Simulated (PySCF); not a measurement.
CH8NPSi2 (SMILES C=PN([SiH3])[SiH3])

The calculation's input:

```
{"job": {"kind": "uv", "xc": "CAM-B3LYP", "basis": "def2-SVPD", "nstates": 8, "ntriplets": 3}, "charge": 0, "multiplicity": 1}
C      2.329198    -0.039641    -1.015483
P      1.177620     1.138630    -0.782026
N     -0.224344     0.341936    -0.222209
Si    -0.476882    -1.384758    -0.322062
Si    -1.433462     1.365477     0.537557
H      2.206976    -1.090617    -0.820878
H      3.286161     0.274895    -1.396110
H     -1.896409    -1.597465    -0.063829
H      0.335701    -2.054187     0.696692
H     -0.110438    -1.802559    -1.673812
H     -0.956541     2.737700     0.406778
H     -1.542844     0.958533     1.939254
H     -2.699123     1.152543    -0.162849
```

Command:

```sh
OMP_NUM_THREADS=1 python probes_run.py task.json out
```

Geometry: GFN2-xTB.

These are results of CAM-B3LYP/def2-SVPD, SCF density, gas phase in PySCF, not measurements.

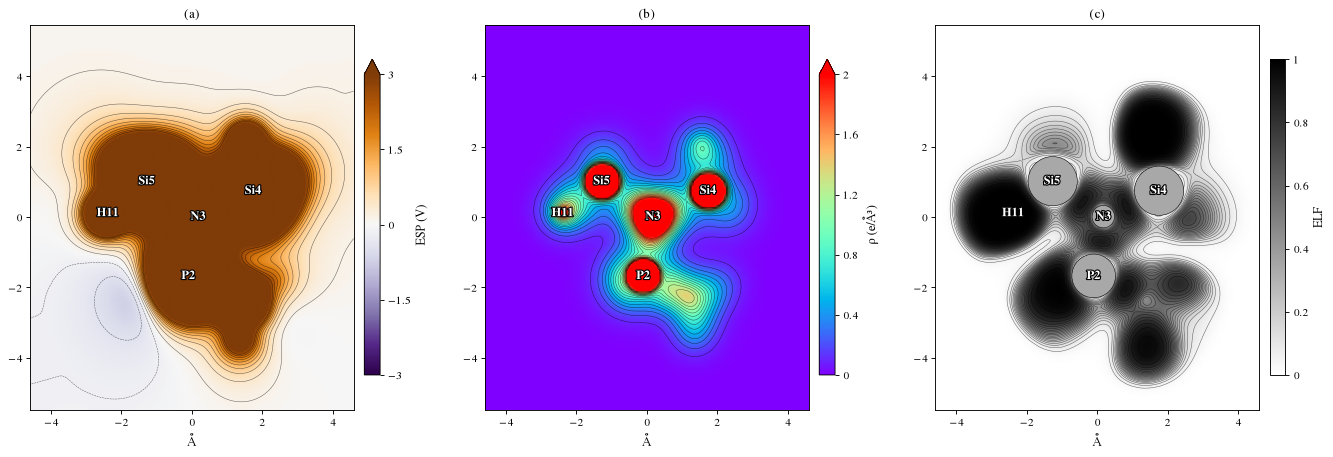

Figure 1. (a) electrostatic potential; (b) total electron density; (c) electron localisation function on the plane of atoms Si4, N3 and Si5. Grey discs cover the atomic cores in the ELF map.

Question: Describe what can be read from this map.

Answer:
- The plane passes through P, N, Si and H nuclei.
- P–N (1.71 Å): the density is about 1.3 e/Å³ at the midpoint; the ELF peaks at about 0.90 between the atoms (a shared but strongly polarised pair).
- Si–N (1.75 Å): ρ is about 1 e/Å³ halfway; the ELF peaks at about 0.90 between the atoms: a shared but strongly polarised pair.
- Si–H (1.46 Å): ρ is about 0.81 e/Å³ halfway; the ELF climbs to about 1 towards the hydrogen, as it does in any bond to H.
- The ELF also peaks beside P2, away from the bonds: lone-pair regions.
- In this plane, outside the dense part of the molecule, the potential is most negative (−0.7 V) near P2.

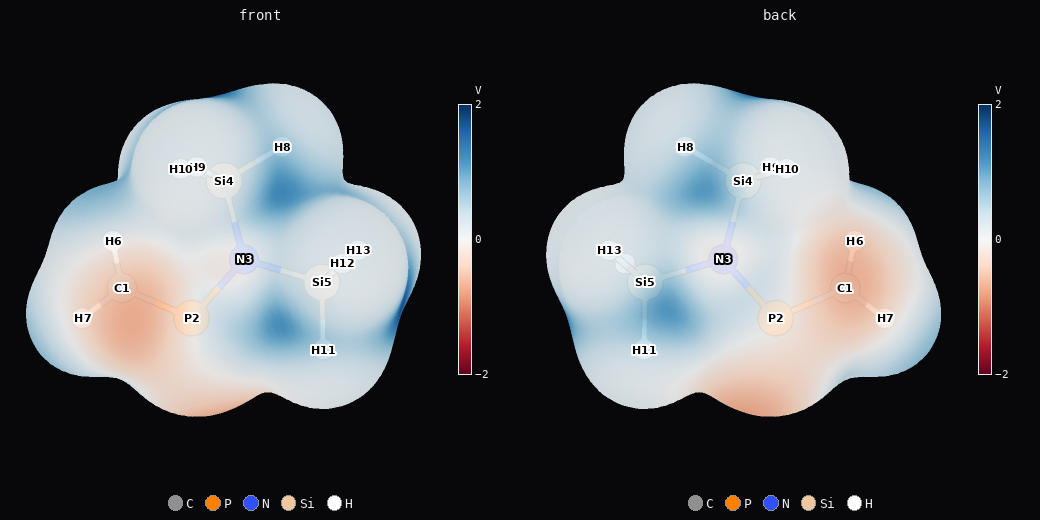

Figure 2. The molecular electrostatic potential painted on the density surface at 0.002 e/bohr³, seen from the front and from behind; red is negative and blue positive.

Question: Describe the electrostatic potential map.

Answer: The most negative region (about −0.7 V) lies over C1 and P2, the most positive (about +1.6 V) over Si4 and Si5.

The TDDFT CAM-B3LYP/def2-SVPD run behind this (13 atoms in its input) took 30 s on one thread of Arm Neoverse V1, with a peak memory of 0.76 GiB. The host was shared with other jobs, which can slow a run.
